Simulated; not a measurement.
# Ionisation potential and electron affinity of SnS2/SnS2 (1T bilayer)

Wanted: ionisation potential and electron affinity of SnS2/SnS2 (1T bilayer) from density functionals and G0W0.

Method: density functionals and G0W0, plane waves, PAW, Coulomb interaction cut off across the vacuum.

## Step 1: Starting point

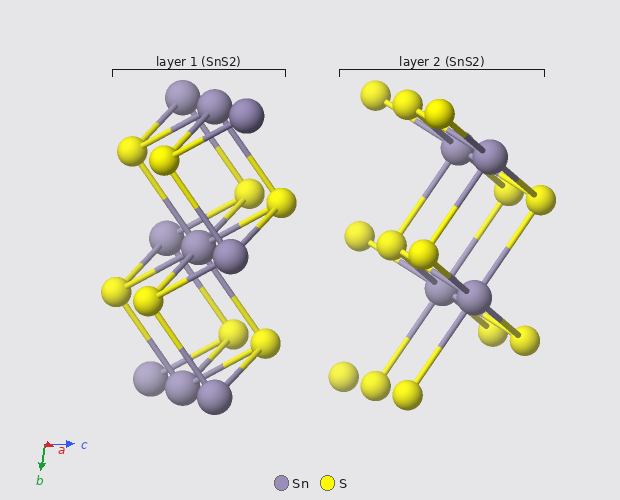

Start, viewed from the side, with the c axis across the page; tin purple, sulfur yellow. 2×2×1 cells are drawn. Bonds to atoms that aren't drawn are left out. Some periodic images of atoms are drawn too.

The cell holds 6 atoms: 2 Sn and 4 S. Cell: a = 3.627 Å, b = 3.627 Å, c = 40.500 Å, α = 90.0°, β = 90.0°, γ = 120.0°. Regions: layer 1 (SnS2), 3 atoms (1 Sn and 2 S); layer 2 (SnS2), 3 atoms (1 Sn and 2 S). Vacuum lies along c.

The structure was relaxed with LDA. The runs that relaxed it are not among those shown. The Coulomb interaction is cut off across the vacuum.

## Step 2: LDA, 6×6×1 mesh

Levels along a band path, at the cheap level, show where the edges lie and whether the meshes to come will hold them.

This step: DFT, LDA, plane waves, PAW; PAW set soft_1.

input.yaml reads:

```yaml
crystal:
  lattice:
    - [3.6265353099, 0.0, 0.0]
    - [-1.813267655, 3.1406717061, 0.0]
    - [0.0, 0.0, 40.5]
  atoms:
    - { symbol: Sn, position: [0.0, 0.0, 0.4294629998] }
    - { symbol: S, position: [0.3333333333, 0.6666666667, 0.4657280877] }
    - { symbol: S, position: [0.6666666667, 0.3333333333, 0.393378664] }
    - { symbol: Sn, position: [0.6666666667, 0.3333333333, 0.5704848011] }
    - { symbol: S, position: [0.3333333333, 0.6666666667, 0.606621336] }
    - { symbol: S, position: [0.0, 0.0, 0.5342433797] }
  periodic: [true, true, false]
kpoints:
  mp_grid: { grid: [6, 6, 1] }
  band_path:
    path:
      - [0, 0, 0]
      - [0.5, 0, 0]
      - [0.3333333333333, 0.3333333333333, 0]
      - [0, 0, 0]
    npoints: 10
hamiltonian:
  xc: lda
  pseudopotentials: { kind: paw, paw: { folder: soft_1 }, xc_functional: pbe }
scf:
  occupations: { method: fermi_dirac, width: 0.02 }
  n_extra_bands: 6
output:
  eigenvalues: true
  write_density: true
  write_potential: true
  elf: true
  volumetric_format: npy
```

Run with:

```bash
$ dft run input.yaml --threads 4 --pin off --max-ram 17510MiB --backend cpu --events-out ev --progress --plain --runs-dir out
```

Numbers of over 12 decimals in the logs are rounded to 6 here.

Output:

```text
scf.n_extra_bands = 6 over 26 filled bands (N_el = 52.0): the run solves 32 bands
Engine: dft, aarch64-unknown-linux-gnu
Pseudopotentials: kind: paw
Pseudopotential: Sn, paw, valence charge 14, recommended cutoff 420 eV (normal), soft_1/Sn.paw
Pseudopotential: S, paw, valence charge 6, recommended cutoff 420 eV (normal), soft_1/S.paw
Functional definition: SPW92
  exchange = slater_x
  correlation = pw_c
Crystal: 6 atoms, lattice volume = 461.285 Å³
Basis set: ecut = 420 eV, 8871 PW (Γ)
Bands: 32, of which v1, the nominal top of the filled ones, is band 26 counted from 1 (25 counted from 0)
Symmetry: 6 space group operations
Space group: P3m1 (ITA 156), of the structure as read, at distance tolerance 7.7e-5 Å
k-points: 7 of 36 (time reversal used)
Non-local potential: Sn, projectors of the file, l = 0: 2, l = 1: 2, l = 2: 2, l = 3: 1
Non-local potential: S, projectors of the file, l = 0: 2, l = 1: 2, l = 2: 1
PAW form: soft (Blöchl's): semilocal exchange-correlation on the pseudo side does not see the compensation charge
PAW frozen core: Sn, regenerated for the run's functional, and the local potential with it (the file was generated under x = pbe(κ = 0.804, μ = 0.219515), c = pbe(β = 0.066725))
PAW frozen core: S, regenerated for the run's functional, and the local potential with it (the file was generated under x = pbe(κ = 0.804, μ = 0.219515), c = pbe(β = 0.066725))
PAW one-centre angular grid: Sn, 590 points (default); XC on 64 Gauss nodes
PAW one-centre angular grid: S, 110 points (default); XC on 64 Gauss nodes
Initial density: superposition of atomic densities (neutral atoms: chi_scale 0, normalization atom)
Initial wavefunctions: pseudopotential atomic-orbital guess
Functional: x = slater, c = lda
SCF iter   1: F=—  HF=-15240.587498 eV  |F-HF|=—  |Δ(HF+E_count)|=         —  Δρ=2.06e-2  dr2=2.97e0  ethr=3.10e-3  ⟨swp⟩=19.6  Hψ=1934  notcnv=0
preconditioner: auto → Resta (q_TF=auto, 1.896 Å⁻¹)  ε∞=1.7  [insulator: Δε(μ)=1.799 eV  Ē_g=15.139 eV  σ=0.020 eV  W_gap=1.00  n_scr=24 (ndim 8)  ℏωp=12.5 eV  f_vac=0.694  D(μ)=0.00/eV (n_scr^D=0)  ε∞_Penn≈1.7  vacuum switching on, ρ_ref=1.7e-2 e/Å³]
SCF iter   2: F=—  HF=-15239.645851 eV  |F-HF|=—  |Δ(HF+E_count)|=   9.42e-1  Δρ=8.14e-3  dr2=2.61e-1  ethr=3.10e-3  ⟨swp⟩=4.9  Hψ=608  notcnv=0  defer=12
SCF iter   3: F=—  HF=-15239.593900 eV  |F-HF|=—  |Δ(HF+E_count)|=   5.20e-2  Δρ=3.83e-3  dr2=6.14e-2  ethr=5.02e-4  ⟨swp⟩=3.9  Hψ=434  notcnv=0  defer=12
SCF iter   4: F=—  HF=-15239.596717 eV  |F-HF|=—  |Δ(HF+E_count)|=   2.82e-3  Δρ=1.91e-3  dr2=1.12e-1  ethr=1.18e-4  ⟨swp⟩=4.7  Hψ=490  notcnv=0  defer=12
SCF iter   5: F=—  HF=-15239.584923 eV  |F-HF|=—  |Δ(HF+E_count)|=   1.18e-2  Δρ=8.27e-4  dr2=9.65e-3  ethr=1.18e-4  ⟨swp⟩=4.0  Hψ=350  notcnv=0  defer=12
SCF iter   6: F=—  HF=-15239.583974 eV  |F-HF|=—  |Δ(HF+E_count)|=   9.49e-4  Δρ=2.07e-4  dr2=6.25e-4  ethr=1.86e-5  ⟨swp⟩=2.9  Hψ=347  notcnv=0  defer=12
SCF iter   7: F=—  HF=-15239.584013 eV  |F-HF|=—  |Δ(HF+E_count)|=   3.81e-5  Δρ=1.09e-4  dr2=2.95e-4  ethr=1.20e-6  ⟨swp⟩=3.3  Hψ=446  notcnv=0  defer=12
SCF iter   8: F=—  HF=-15239.583983 eV  |F-HF|=—  |Δ(HF+E_count)|=   2.91e-5  Δρ=4.65e-5  dr2=7.83e-6  ethr=5.68e-7  ⟨swp⟩=2.4  Hψ=263  notcnv=0  defer=12
SCF iter   9: F=—  HF=-15239.584084 eV  |F-HF|=—  |Δ(HF+E_count)|=   1.01e-4  Δρ=1.28e-5  dr2=6.18e-7  ethr=1.51e-8  ⟨swp⟩=3.1  Hψ=515  notcnv=0  defer=12
SCF iter  10: F=-15239.584084 eV  HF=-15239.584084 eV  |F-HF|=2.86e-8  |Δ(HF+E_count)|=   2.77e-8  Δρ=3.99e-6  dr2=7.46e-8  ethr=1.92e-10  ⟨swp⟩=18.3  Hψ=1202  notcnv=0
SCF 1 converged in 10 iterations: F = -15239.584084 eV  dr2 = 7.46e-8
[...]
NSCF: frozen V_eff on 31 k-points
WARN: The output density's exchange-correlation potential varies sharply where the density is thin. Do not read a vacuum level from v_tot or v_xc, or from such a field of the output density. On a cell that repeats whose density bears no net charge and no dipole along the vacuum's axis use v_es (v_loc + v_h of the components); under efield.dipole_correction with no amplitude use v_es + v_field, which holds any externa [...]
SCF converged after 10 iterations
Free energy (F): -15239.584084 eV
Harris-Foulkes:  -15239.584084 eV  (|F-HF|=2.86e-8)
Internal energy: -15239.584084 eV  (E = F + TS)
E sigma→0 (E₀):  -15239.584084 eV
Fermi energy:    -6.173649 eV
--- Per-component energies (eV) ---
  E_band       = -928.075656
  E_kinetic    = 764.208958
  E_local      = -144861.002497  (includes V_loc(G=0)·N_el)
  E_nonlocal   = 442.664891
  E_hartree    = 71958.718106
  E_xc         = -601.523623
  E_vxc        = -492.806386  (∫ρ·V_xc dr)
  E_paw        = -10763.026950  (= ΣΔE_a)
  E_vpaw       = -698.586633  (= ΣTr[D̂ρ^β])
  E_aug_tail   = 0.000561  (compensation charges beyond the density's cutoff)
  E_ewald      = 67818.913898
  E_core_change = 1.462573  (= ΣΔE_core)
  E_smearing   = -0.000000  (= −TS)
  E_closure    = 0.000000  (closes the sum)
  Σ components = -15239.584084   (vs F -15239.584084, Δ=0.00e0)
--- Band table (eV; the first three rows and the last of 7) ---
  k-point 0: bands = [... 22 lower, -7.0510, -7.0510, -6.9491, -6.9491, -4.6884, -3.9629, -3.2589, -3.1581, ... 2 higher]
  k-point 1: bands = [... 22 lower, -7.8767, -7.0386, -6.9977, -6.8388, -3.9907, -3.8813, -2.3629, -2.1823, ... 2 higher]
  k-point 2: bands = [... 22 lower, -7.7041, -7.2014, -7.1576, -6.9740, -5.0190, -4.7653, -2.1785, -1.9806, ... 2 higher]
  k-point 6: bands = [... 22 lower, -7.9692, -7.6668, -7.6448, -7.2767, -4.2838, -4.2046, -1.2129, -0.9306, ... 2 higher]
```

Elapsed: 10 s, on 4 threads of Arm Neoverse V1, shared host; peak memory 0.76 GiB; 41 s of CPU time.

This step gave:

| Item | Value |
| --- | --- |
| filled bands | 26 |
| gap | 1.311 eV |
| valence top at | k = (0.150, 0.000, 0.000) |
| conduction bottom at | M |
| least direct gap | 1.542 eV |
| cell height | 40.5 Å |
| thickness between outer atoms | 8.636 Å |
| ionisation potential (top face) | 6.851 eV |
| electron affinity (top face) | 5.540 eV |

The gap is indirect, with the least direct gap 0.23 eV higher.

The planar mean of the electrostatic potential energy oscillates, so the rows of the table below give means over windows of 2 Å about each position, cut where the curve ends. Its maxima inside the range that stand out by 2 % of the span (Å: eV): -3.8: -12.1, -2.8: -11.8, -2.0: -12.0, 0.0: -0.975, 2.0: -12.0, 2.8: -11.8, 3.8: -12.0. Its minima: -4.1: -12.4, -3.4: -12.9, -2.4: -12.8, -1.7: -12.3, 1.7: -12.3, 2.4: -12.8, 3.4: -12.8, 4.1: -12.3.

Table of planar mean of the electrostatic potential energy by height above the sheet's middle; means over each step:

```tsv
height above the sheet's middle (Å)	planar mean of the electrostatic potential energy (eV)
-10	-0.0135
-8	-0.0151
-6	-0.826
-4	-11.3
-2	-12.0
0	-3.65
2	-11.9
4	-11.3
6	-0.798
8	0.0120
10	0.0135
```

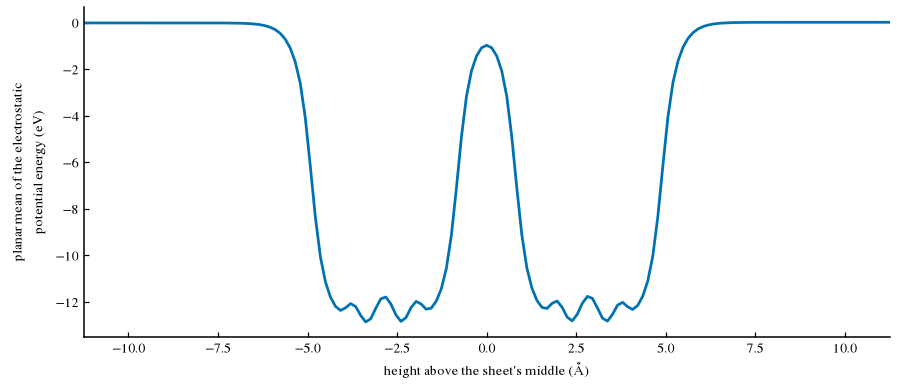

Planar mean of the electrostatic potential energy, plotted against height above the sheet's middle.

## Step 3: HSE06, 6×6×1 mesh

HSE06 mixes in a quarter of exact exchange at short range. Exchange couples all pairs of k points, which makes a full band path dear, so levels are read on the mesh and at chosen points.

This step: DFT, HSE06, plane waves, PAW; PAW set soft_1.

Edit input.yaml of step 2 so:

```diff
@@ -17,12 +17,12 @@
     path:
-      - [0, 0, 0]
-      - [0.5, 0, 0]
-      - [0.3333333333333, 0.3333333333333, 0]
-      - [0, 0, 0]
-    npoints: 10
+      - [0.0, 0.0, 0.0]
+      - [0.5, 0.0, 0.0]
+      - [0.3333333333, 0.3333333333, 0.0]
+      - [0.15, 0.0, 0.0]
+    npoints: 1
 hamiltonian:
-  xc: lda
-  pseudopotentials: { kind: paw, paw: { folder: soft_1 }, xc_functional: pbe }
+  xc: hse06
+  pseudopotentials: { kind: paw, paw: { folder: soft_1 } }
 scf:
-  occupations: { method: fermi_dirac, width: 0.02 }
+  occupations: { method: fixed }
   n_extra_bands: 6
@@ -30,5 +30 @@
   eigenvalues: true
-  write_density: true
-  write_potential: true
-  elf: true
-  volumetric_format: npy
```

Output:

```text
[...]
davidson cushion auto → on  (no smearing: the cushion is to keep the highest requested band from converging to the state above it; pin scf.eigensolver.cushion to override)
Crystal: 6 atoms, lattice volume = 461.285 Å³
Basis set: ecut = 420 eV, 8871 PW (Γ)
Bands: 32, of which v1, the nominal top of the filled ones, is band 26 counted from 1 (25 counted from 0)
[... 1 set-up line left out ...]
[...]
k-points: 7 of 36 (time reversal used)
[...]
iter 1 solved again at ethr=7.02e-3 eV; its pass at ethr=1.00e-1 eV (dr2=3.65e0 eV) is discarded
[...]
SCF iter   8: F=-15658.924055 eV  HF=-15658.924101 eV  |F-HF|=4.63e-5  |Δ(HF+E_count)|=   4.99e-5  Δρ=9.75e-5  dr2=7.63e-5  ethr=2.41e-6  ⟨swp⟩=4.0  Hψ=540  notcnv=0
SCF 1 stopped early in 8 iterations: F = -15658.924055 eV  dr2 = 7.63e-5
[...]
NSCF: frozen V_eff on 4 k-points
hybrid SCF converged: 2 outer / 10 inner (+8 warm-up), last move |dexx| = 2.17e-6 eV, tail = 1.33e-7 eV
Stability not checked: this state was not tested for a lower state beside it, because the functional holds exact exchange (a hybrid, or Hartree-Fock), whose exchange loop this test does not read (fock_operator; see scf.lower_state_search)
Free energy (F): -15669.438805 eV
Frozen-core exchange: fock
[...]
Internal energy: -15669.438805 eV  (E = F + TS)
E sigma→0 (E₀):  -15669.438805 eV
Fermi energy:    -7.299106 eV
[...]
--- Band table (eV; the first three rows and the last of 7) ---
  k-point 0: bands = [... 22 lower, -7.5286, -7.5286, -7.4229, -7.4229, -3.9915, -3.2895, -2.5804, -2.4690, ... 2 higher]
  k-point 1: bands = [... 22 lower, -8.4180, -7.5595, -7.4646, -7.2991, -3.3309, -3.2204, -1.6200, -1.4441, ... 2 higher]
  k-point 2: bands = [... 22 lower, -8.2727, -7.6861, -7.6829, -7.4461, -4.4359, -4.1754, -1.4350, -1.2355, ... 2 higher]
  k-point 6: bands = [... 22 lower, -8.5283, -8.2003, -8.1875, -7.8070, -3.6547, -3.5640, -0.4358, -0.1266, ... 2 higher]
  the weakly bound empty levels are not read free of the cell's end (exact_exchange)
```

The job ended after 3.1 min (4 threads; peak memory 6.8 GiB; 12 min of CPU time).

Numbers from this step:

```yaml
gap: 2.315 eV
valence_top_at: k = (0.150, 0.000, 0.000)
conduction_bottom_at: M
least_direct_gap: 2.567 eV
cell_height: 40.5 Å
thickness_between_outer_atoms: 8.636 Å
ionisation_potential_top_face: 7.308 eV
electron_affinity_top_face: 4.994 eV
exact_exchange_fraction: 0.25
```

The gap stands +1.00 eV against LDA.

## Step 4: G0W0@LDA, 300 bands, 6×6×1 mesh

G0W0 replaces the xc potential by the self-energy, built once from these orbitals. Only a window of levels is corrected, while the sums run over the empty bands that the input names. This step takes PAW set soft_1 files.

This step: G0W0 on LDA, plane waves, PAW; PAW set soft_1.

Edit input.yaml of step 3 so:

```diff
@@ -15,16 +15,12 @@
   mp_grid: { grid: [6, 6, 1] }
-  band_path:
-    path:
-      - [0.0, 0.0, 0.0]
-      - [0.5, 0.0, 0.0]
-      - [0.3333333333, 0.3333333333, 0.0]
-      - [0.15, 0.0, 0.0]
-    npoints: 1
 hamiltonian:
-  xc: hse06
-  pseudopotentials: { kind: paw, paw: { folder: soft_1 } }
+  xc: lda
+  pseudopotentials: { kind: paw, paw: { folder: soft_1 }, xc_functional: pbe }
 scf:
   occupations: { method: fixed }
-  n_extra_bands: 6
-output:
-  eigenvalues: true
+gw:
+  n_empty_bands: 274
+  ecut_chi: 41
+  qp_bands: [v2, c2]
+  qp_kpoints: band_edges
+  screening: { model: contour_deformation }
```

Output:

```text
[...]
Crystal: 6 atoms, lattice volume = 461.285 Å³
Basis set: ecut = 420 eV, 8871 PW (Γ)
Bands: 32, of which v1, the nominal top of the filled ones, is band 26 counted from 1 (25 counted from 0)
[... 1 set-up line left out ...]
[...]
k-points: 7 of 36 (time reversal used)
[...]
1    28     -3.8813   -11.8052    -3.2458   -16.2971  0.7567    -2.5904    -2.6353  root
[...]
6    25     -7.6448   -17.6920     2.5549   -14.9591  0.7209    -7.8239    -7.8228  root
     6    26     -7.2768   -17.9817     2.4281   -15.4291  0.7308    -7.4016    -7.4012  root
     6    27     -4.2839   -11.0930    -3.1635   -15.4415  0.7568    -3.0580    -3.0988  root
     6    28     -4.2047   -11.3174    -3.2079   -15.7259  0.7540    -2.9589    -3.0041  root
[key lines of the parts left out:]
SCF converged after 11 iterations
Free energy (F): -15239.584084 eV
Fermi energy:    -6.838836 eV
```

It took 3 min on 4 threads; peak memory 3.1 GiB; 11 min of CPU time.

Numbers from this step:

```
bands summed                                 : 300
plane waves in the screening matrix          : 241
G0W0 gap on the mesh                         : 2.395 eV
k of the valence top                         : 0, 0.1667, 0
k of the conduction bottom                   : 0, -0.5, 0
starting gap on the mesh                     : 1.312 eV
least direct G0W0 gap on the computed points : 2.669 eV
```

The gap on the mesh goes from 1.31 eV to 2.40 eV, a correction of +1.08 eV. Between the two edge states, bare exchange in place of the xc potential would open the gap by 5.97 eV, and correlation takes back 4.88 eV.

## Step 5: G0W0@LDA, 706 bands, 6×6×1 mesh

Bands and screening cutoff are moved together, since each hides the error of the other.

Edit input.yaml of step 4 so:

```diff
@@ -20,5 +20,6 @@
   occupations: { method: fixed }
+  convergence: { dr2_threshold: 1.0e-10 }
 gw:
-  n_empty_bands: 274
-  ecut_chi: 41
+  n_empty_bands: 680
+  ecut_chi: 75.0
   qp_bands: [v2, c2]
```

Output:

```text
[...]
Crystal: 6 atoms, lattice volume = 461.285 Å³
Basis set: ecut = 420 eV, 8871 PW (Γ)
Bands: 32, of which v1, the nominal top of the filled ones, is band 26 counted from 1 (25 counted from 0)
[... 1 set-up line left out ...]
[...]
k-points: 7 of 36 (time reversal used)
[...]
1    28     -3.8813   -11.8052    -3.5760   -16.2971  0.7500    -2.9443    -2.9654  root
[...]
6    25     -7.6448   -17.6920     2.3022   -14.9591  0.7148    -8.0825    -8.0755  root
     6    26     -7.2767   -17.9816     2.1549   -15.4291  0.7241    -7.6787    -7.6743  root
     6    27     -4.2839   -11.0931    -3.4704   -15.4416  0.7508    -3.3870    -3.4058  root
     6    28     -4.2046   -11.3174    -3.5233   -15.7259  0.7479    -3.2961    -3.3194  root
[key lines of the parts left out:]
SCF converged after 13 iterations
Free energy (F): -15239.584084 eV
Fermi energy:    -6.838809 eV
```

Elapsed: 20 min, on 4 threads; peak memory 9 GiB.

This step gave:

- bands summed: 706
- plane waves in the screening matrix: 723
- G0W0 gap on the mesh: 2.412 eV
- k of the valence top: 0, 0.1667, 0
- k of the conduction bottom: 0, -0.5, 0
- starting gap on the mesh: 1.312 eV
- least direct G0W0 gap on the computed points: 2.672 eV

Against the run with 6×6×1 mesh, 274 empty bands, screening to 41 eV, PAW set soft_1 files, the gap moves by +0.017 eV.

## Step 6: Edges on one scale

Energies in eV below the vacuum level of the top face. Times are wall times on 4 threads of Arm Neoverse V1, shared host, good to a factor of about two.

```tsv
level	mesh	ionisation potential	electron affinity	difference	time
LDA	6×6×1	6.85	5.54	1.31	10 s
HSE06	6×6×1	7.31	4.99	2.31	3.1 min
G0W0@LDA, 300 bands	6×6×1	6.87	4.47	2.40	3 min
G0W0@LDA, 706 bands	6×6×1	7.17	4.76	2.41	20 min
```

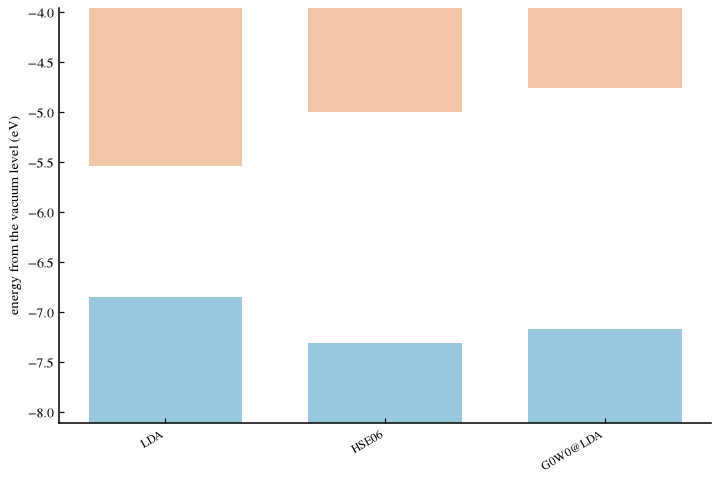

Valence (lower) and conduction (upper) bands against the vacuum level.

## Step 7: What came out

| Quantity | Value |
| --- | --- |
| LDA | IP 6.85 eV, EA 5.54 eV |
| HSE06 | IP 7.31 eV, EA 4.99 eV |
| G0W0@LDA, 706 bands (short of the band limit) | IP 7.17 eV, EA 4.76 eV |
| estimated G0W0 limit | IP 7.39 eV, EA 4.96 eV |
| known limits | not at the basis limit; coarse mesh for a sheet; no spin-orbit coupling |

**Reading.** From 300 to 706 bands the ionisation potential grows by +0.30 eV while the gap changes by +0.02 eV. A line in one over the bands estimates limits of 7.39 eV and 4.96 eV. Against LDA, G0W0 at that limit moves the valence edge by −0.54 eV and the conduction edge by +0.58 eV. Absolute G0W0 levels, the valence edge above all, usually converge more slowly with bands than the gap, and all values hold for this one mesh. The mesh in the plane is coarse for a sheet; gap and any exciton binding can still move on denser ones. The many-body steps are scalar-relativistic: spin-orbit coupling is not in them.

[Paths, hosts, dates, memory and timing lines, banners, echoed tables and standing remarks are left out of the program output.]

[Logs are printed without paths, hosts, clocks, repeated set-up lines and the standing remarks that a program may print on its own settings, such as how far it seeks lower states.]

[Runs of the session that timed out or met a known fault of the program may be left out.]

[Cells called generated may have been cut or substituted from an entry of the Crystallography Open Database or the Materials Project.]

[Hosts, paths, dates, database ids (printed as entryN), source tags and the programs' standing remarks are cut or masked in the printed files.]
